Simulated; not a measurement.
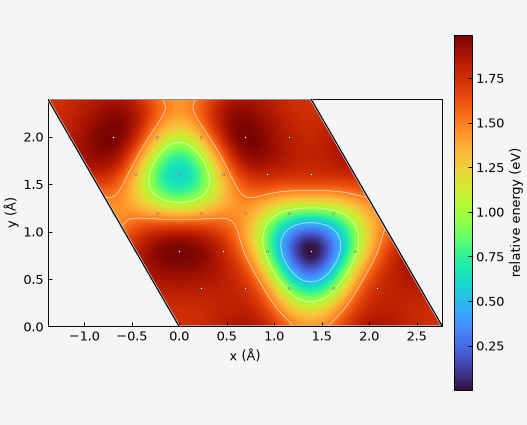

O on a two-dimensional sheet of Mo₂N of the M2X type (3 atoms of substrate and one adsorbate in a 1 × 1 cell). 
- O is moved over the surface cell; relaxed at each place: the height of the adsorbate's atoms; substrate rigid; the origin of the map has the adsorbate above Mo1.
- Places are given modulo a cell vector. The map is drawn in real space over the plane of the surface.
- The scan uses a 6 × 6 grid; 10 points were computed and 26 follow by symmetry.
- Energies are in eV, from the lowest grid point.
- With one adsorbate in each 1 × 1 cell, its nearest image is 2.8 Å away, so neighbouring adsorbates interact.
- Method: DFT PBE+D3(BJ), scalar-relativistic, plane waves, PAW. Settings: cutoff 420 eV, k-mesh 12×12×1, gaussian smearing 0.1 eV, spin-polarised.

In the figure: a smooth colour map with a few white contour lines, dots at the grid points, the outline of one cell of the plane. Between grid points the surface is interpolated.

The lowest grid point is at a threefold hollow over a second-layer N atom, (4/6, 2/6) of the cell vectors. There is a further well near a threefold hollow over a third-layer Mo atom, (2/6, 4/6) of the cell vectors (0.60 eV above the lowest at that grid point). The highest grid point, (1/6, 2/6) of the cell vectors [nearest 1 Mo at 1.76 Å], lies 1.99 eV above the lowest. On the interpolated surface the easiest way out of the lowest well to the well at a threefold hollow over a third-layer Mo atom, (2/6, 4/6) of the cell vectors passes a barrier of about 1.4 eV. At the lowest point the adsorbate has 3 Mo at 2.02 Å as nearest neighbours, at the highest 1 Mo at 1.76 Å. Its relaxed height above the top atom is 1.23 Å at the lowest and 1.57 Å at the highest point.

The system is changed to O on a two-dimensional sheet of Nb₂N of the M2X type (3 atoms of substrate and one adsorbate in a 1 × 1 cell); with it change k-mesh 9×9×1 (before 12×12×1). With one adsorbate in each 1 × 1 cell, its nearest image is 3.1 Å away, so neighbouring adsorbates interact.

### What will the new map look like?

The minimum (interpolated where it lies between grid points) moves from a threefold hollow over a second-layer N atom, (4/6, 2/6) of the cell vectors to a threefold hollow over a third-layer Nb atom, (2/6, 4/6) of the cell vectors. The highest place moves from (1/6, 2/6) of the cell vectors [nearest 1 Mo at 1.76 Å] to the top site over a surface Nb atom, (0/6, 0/6) of the cell vectors. The span from the lowest to the highest grid point grows from 1.99 to 2.21 eV. The easiest pass out of the lowest well goes from about 1.4 to about 1.3 eV on the interpolated surfaces. Higher wells of the new map: a threefold hollow over a second-layer N atom, (4/6, 2/6) of the cell vectors, 0.98 eV up (that grid point lay 0.00 eV up before). In the new map: at the lowest point the adsorbate has 3 Nb at 2.09 Å as nearest neighbours, at the highest 1 Nb at 1.72 Å. Its relaxed height above the top atom is 1.06 Å at the lowest and 1.72 Å at the highest point.

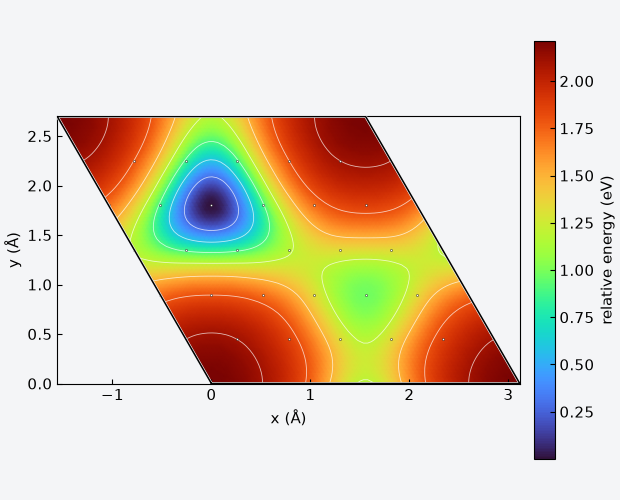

The map after the change, on a colour scale of its own. Drawn: a smooth colour map with a few white contour lines, dots at the grid points, the outline of one cell of the plane. Between grid points the surface is interpolated.

PAW datasets: the set soft_1.

Of two timed runs behind this (inputs of 4 atoms), the shorter took 13 min of wall time and the longer 22 min, on one thread of Arm Neoverse V2. Launch command: `dft run input.yaml --threads 1 --pin off --max-ram 3072MiB --backend cpu --events-out ev --progress --plain --runs-dir out`. The hosts were shared, so the times are rough. The program was a development build.
